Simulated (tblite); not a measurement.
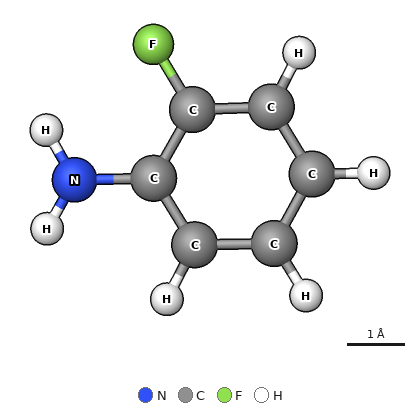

Figure 1. The input geometry (ball-and-stick view, seen on its broad side).

## C₆H₆FN: geometry relaxation

The run: geometry relaxation of C₆H₆FN. Method and program: GFN2-xTB geometry optimisation, gas phase (tblite 0.8.0).

The input:
```
{"job": {"xc": "GFN2-xTB", "basis": "xTB", "kind": "relax"}, "charge": 0, "multiplicity": 1}
N      2.306400     0.061700     0.003800
C      0.906200     0.041900    -0.028800
C      0.185200     1.220600     0.022600
C     -1.224100     1.204200     0.024700
C     -1.904900    -0.023000     0.028500
C     -1.189300    -1.214400    -0.003200
C      0.208600    -1.172100    -0.018200
F      0.892500    -2.329600    -0.025400
H      2.802900    -0.816700    -0.072800
H      2.802500     0.929500    -0.088100
H      0.683500     2.181500     0.037500
H     -1.785100     2.126600     0.059800
H     -2.995500    -0.038400     0.043700
H     -1.689500    -2.172300    -0.006300
```

The first line tells a small driver script what to run in tblite; the rest is the geometry in Å.

Run on 1 CPU thread, shared host.

Run as:
```bash
OMP_NUM_THREADS=1 python <driver script> task.json out
```

Output:
```
step      E/eV     max force
  0    -640.62534    1.684
  1    -640.68115    0.851
  2    -640.69938    0.253
  3    -640.70626    0.196
  4    -640.70986    0.136
  5    -640.71092    0.094
  6    -640.71172    0.095
  7    -640.71308    0.125
  8    -640.71482    0.146
  9    -640.71626    0.117
 10    -640.71737    0.115
 11    -640.71862    0.128
 12    -640.72045    0.131
 13    -640.72227    0.150
 14    -640.72365    0.086
 15    -640.72434    0.062
 16    -640.72468    0.061
 17    -640.72501    0.065
 18    -640.72525    0.033
 19    -640.72525    0.033
 20    -640.72533    0.024
 21    -640.72543    0.025
 22    -640.72548    0.022
 23    -640.72557    0.024
 24    -640.72567    0.026
 25    -640.72580    0.030
 26    -640.72591    0.024
 27    -640.72598    0.020
 28    -640.72603    0.020
 29    -640.72609    0.020
 30    -640.72615    0.021
 31    -640.72620    0.021
 32    -640.72624    0.016
 33    -640.72627    0.014
 34    -640.72630    0.013
 35    -640.72633    0.015
 36    -640.72635    0.012
 37    -640.72637    0.010
 38    -640.72638    0.008
 39    -640.72639    0.006
 40    -640.72639    0.004
 41    -640.72639    0.005
 42    -640.72640    0.004
 43    -640.72640    0.004
 44    -640.72640    0.003
```

Trajectory as extended XYZ (Å, eV, eV/Å), 8 of the 12 frames kept, from step=0 to step=44:
```
14
Properties=species:S:1:pos:R:3:forces:R:3 step=0 energy=-640.62534
N     2.3064    0.0617    0.0038   -1.0070  -0.4320   0.0350
C     0.9062    0.0419   -0.0288    1.5610  -0.2340   0.2320
C     0.1852    1.2206    0.0226   -1.6030   0.4930  -0.1510
C    -1.2241    1.2042    0.0247    0.6530  -0.9220   0.1440
C    -1.9049   -0.0230    0.0285    0.1930   0.5410  -0.1030
C    -1.1893   -1.2144   -0.0032    0.6710   0.2950   0.0310
C     0.2086   -1.1721   -0.0182   -1.1970   0.5470  -0.0360
F     0.8925   -2.3296   -0.0254    0.3140  -0.3590  -0.0420
H     2.8029   -0.8167   -0.0728   -0.1680   0.4010  -0.0370
H     2.8025    0.9295   -0.0881   -0.1130  -0.1590  -0.0450
H     0.6835    2.1815    0.0375    0.0950  -0.1770  -0.0140
H    -1.7851    2.1266    0.0598    0.1180  -0.0440  -0.0210
H    -2.9955   -0.0384    0.0437    0.4090  -0.0220  -0.0100
H    -1.6895   -2.1723   -0.0063    0.0730   0.0720   0.0170
14
Properties=species:S:1:pos:R:3:forces:R:3 step=8 energy=-640.71482
N     2.2771    0.0509    0.0291    0.1120   0.0270   0.0890
C     0.9135    0.0434   -0.0054   -0.0470   0.1070   0.0060
C     0.1656    1.2228    0.0157    0.0620  -0.0300   0.0100
C    -1.2135    1.1879    0.0332   -0.0980   0.0660  -0.0010
C    -1.8937   -0.0172    0.0236   -0.0390  -0.0210   0.0070
C    -1.1751   -1.2020   -0.0020   -0.1180   0.0230   0.0230
C     0.1972   -1.1562   -0.0133    0.0720   0.0360  -0.0100
F     0.9042   -2.3188   -0.0370    0.0480  -0.0880  -0.0060
H     2.7746   -0.8133   -0.0880   -0.0120   0.0350  -0.0460
H     2.7689    0.9167   -0.0972   -0.0140  -0.0770  -0.0320
H     0.6869    2.1681    0.0278    0.0180   0.0130  -0.0090
H    -1.7652    2.1167    0.0571    0.0090  -0.0180  -0.0110
H    -2.9730   -0.0407    0.0396    0.0500   0.0030  -0.0080
H    -1.6680   -2.1587   -0.0053   -0.0430  -0.0750  -0.0120
14
Properties=species:S:1:pos:R:3:forces:R:3 step=12 energy=-640.72045
N     2.2786    0.0491    0.0827   -0.0640  -0.0250   0.0760
C     0.9109    0.0491    0.0083    0.0480  -0.1070   0.0270
C     0.1669    1.2276    0.0204   -0.0710   0.0230  -0.0120
C    -1.2158    1.1932    0.0331    0.1000  -0.0760   0.0000
C    -1.8912   -0.0168    0.0261    0.0520  -0.0090   0.0020
C    -1.1761   -1.2051    0.0023    0.1250  -0.0220  -0.0170
C     0.2015   -1.1555   -0.0086   -0.0980  -0.0440   0.0000
F     0.9183   -2.3179   -0.0477   -0.0880   0.0960   0.0170
H     2.7522   -0.8155   -0.1163    0.0380   0.0670  -0.0410
H     2.7529    0.9090   -0.1178    0.1140   0.0060  -0.0620
H     0.6951    2.1705    0.0170   -0.0350  -0.0030   0.0280
H    -1.7618    2.1231    0.0526   -0.0560   0.0020  -0.0190
H    -2.9677   -0.0421    0.0343   -0.0560   0.0090   0.0090
H    -1.6644   -2.1689   -0.0086   -0.0080   0.0840  -0.0060
14
Properties=species:S:1:pos:R:3:forces:R:3 step=20 energy=-640.72533
N     2.2851    0.0510    0.1092    0.0000  -0.0100  -0.0080
C     0.9146    0.0474    0.0164    0.0130   0.0080   0.0180
C     0.1672    1.2252    0.0220   -0.0170   0.0110   0.0100
C    -1.2142    1.1896    0.0315   -0.0020  -0.0030   0.0020
C    -1.8916   -0.0178    0.0263   -0.0010   0.0000  -0.0150
C    -1.1749   -1.2034   -0.0002    0.0120  -0.0040   0.0120
C     0.2006   -1.1543   -0.0055    0.0040   0.0030  -0.0020
F     0.9104   -2.3164   -0.0456   -0.0060  -0.0130   0.0120
H     2.7560   -0.8053   -0.1325    0.0040  -0.0050  -0.0070
H     2.7644    0.9001   -0.1357   -0.0110   0.0030  -0.0190
H     0.6892    2.1708    0.0228    0.0000   0.0030   0.0180
H    -1.7686    2.1156    0.0457    0.0040   0.0120  -0.0120
H    -2.9697   -0.0413    0.0359   -0.0010   0.0020   0.0010
H    -1.6691   -2.1617   -0.0122    0.0000  -0.0080  -0.0110
14
Properties=species:S:1:pos:R:3:forces:R:3 step=24 energy=-640.72567
N     2.2860    0.0503    0.1072   -0.0020   0.0130   0.0000
C     0.9150    0.0479    0.0203    0.0010  -0.0060  -0.0110
C     0.1665    1.2259    0.0253    0.0110  -0.0140   0.0100
C    -1.2151    1.1899    0.0314    0.0130   0.0050  -0.0030
C    -1.8914   -0.0183    0.0235   -0.0090   0.0130   0.0160
C    -1.1738   -1.2038    0.0015   -0.0150   0.0110  -0.0180
C     0.2016   -1.1542   -0.0045   -0.0110  -0.0030   0.0220
F     0.9086   -2.3182   -0.0420    0.0080   0.0060   0.0060
H     2.7568   -0.8064   -0.1346   -0.0090   0.0130  -0.0050
H     2.7619    0.9004   -0.1415    0.0010  -0.0100  -0.0140
H     0.6885    2.1718    0.0284   -0.0050  -0.0060   0.0150
H    -1.7677    2.1179    0.0421    0.0020  -0.0190  -0.0060
H    -2.9698   -0.0413    0.0357    0.0090  -0.0060  -0.0120
H    -1.6678   -2.1625   -0.0151    0.0050   0.0020   0.0000
14
Properties=species:S:1:pos:R:3:forces:R:3 step=32 energy=-640.72624
N     2.2875    0.0525    0.1063    0.0000  -0.0030  -0.0030
C     0.9156    0.0476    0.0252   -0.0010  -0.0050   0.0040
C     0.1670    1.2248    0.0336    0.0050  -0.0020   0.0090
C    -1.2143    1.1891    0.0331    0.0040   0.0090  -0.0070
C    -1.8919   -0.0182    0.0219    0.0030   0.0050  -0.0100
C    -1.1741   -1.2033    0.0014   -0.0050   0.0030   0.0050
C     0.2016   -1.1540    0.0033   -0.0050  -0.0070  -0.0020
F     0.9085   -2.3180   -0.0311    0.0060  -0.0010   0.0010
H     2.7547   -0.8043   -0.1423   -0.0010  -0.0010   0.0000
H     2.7593    0.8994   -0.1615   -0.0030   0.0000  -0.0030
H     0.6894    2.1701    0.0461   -0.0040   0.0060  -0.0050
H    -1.7662    2.1168    0.0356   -0.0080   0.0030   0.0140
H    -2.9701   -0.0408    0.0254    0.0050  -0.0040  -0.0090
H    -1.6678   -2.1620   -0.0191    0.0030  -0.0030   0.0060
14
Properties=species:S:1:pos:R:3:forces:R:3 step=36 energy=-640.72635
N     2.2877    0.0527    0.1061   -0.0040  -0.0040  -0.0060
C     0.9154    0.0471    0.0269   -0.0010   0.0080  -0.0030
C     0.1675    1.2249    0.0365   -0.0030   0.0020  -0.0030
C    -1.2140    1.1900    0.0329   -0.0030  -0.0020   0.0040
C    -1.8912   -0.0176    0.0191    0.0020  -0.0040   0.0010
C    -1.1743   -1.2035    0.0024    0.0060   0.0020  -0.0100
C     0.2015   -1.1548    0.0044    0.0050   0.0050   0.0100
F     0.9101   -2.3179   -0.0284   -0.0060  -0.0010   0.0000
H     2.7539   -0.8042   -0.1442    0.0000  -0.0030   0.0020
H     2.7583    0.8988   -0.1668   -0.0060  -0.0020   0.0020
H     0.6900    2.1703    0.0485   -0.0030   0.0000   0.0000
H    -1.7677    2.1169    0.0386    0.0070  -0.0020   0.0040
H    -2.9694   -0.0409    0.0194    0.0020   0.0000  -0.0060
H    -1.6684   -2.1621   -0.0177    0.0030   0.0020   0.0050
14
Properties=species:S:1:pos:R:3:forces:R:3 step=44 energy=-640.72640
N     2.2876    0.0524    0.1042   -0.0010   0.0000  -0.0010
C     0.9154    0.0475    0.0269   -0.0010   0.0020  -0.0010
C     0.1674    1.2252    0.0371   -0.0010   0.0000   0.0020
C    -1.2140    1.1899    0.0341   -0.0010   0.0000  -0.0020
C    -1.8911   -0.0177    0.0178    0.0000   0.0000   0.0010
C    -1.1739   -1.2033    0.0019    0.0000   0.0000  -0.0010
C     0.2017   -1.1544    0.0061    0.0010   0.0010   0.0010
F     0.9096   -2.3179   -0.0259    0.0000   0.0000   0.0020
H     2.7531   -0.8052   -0.1448    0.0020   0.0010   0.0000
H     2.7576    0.8985   -0.1691    0.0020  -0.0020   0.0000
H     0.6893    2.1709    0.0499    0.0000  -0.0020   0.0000
H    -1.7670    2.1170    0.0416    0.0000   0.0000   0.0010
H    -2.9692   -0.0412    0.0145    0.0000   0.0010   0.0010
H    -1.6672   -2.1622   -0.0164   -0.0010   0.0000  -0.0010
```

Summary:

```json
{"quantity": "outcome", "value": "converged"}
{"quantity": "total energy", "value": "−640.7264 eV"}
{"quantity": "peak memory", "value": "0.18 GiB"}
```

The GFN2-xTB geometry optimisation behind this (14 atoms in its input) took 0.13 s of wall time on one thread of AMD EPYC 9R45. The machine was shared, so the time is rough.
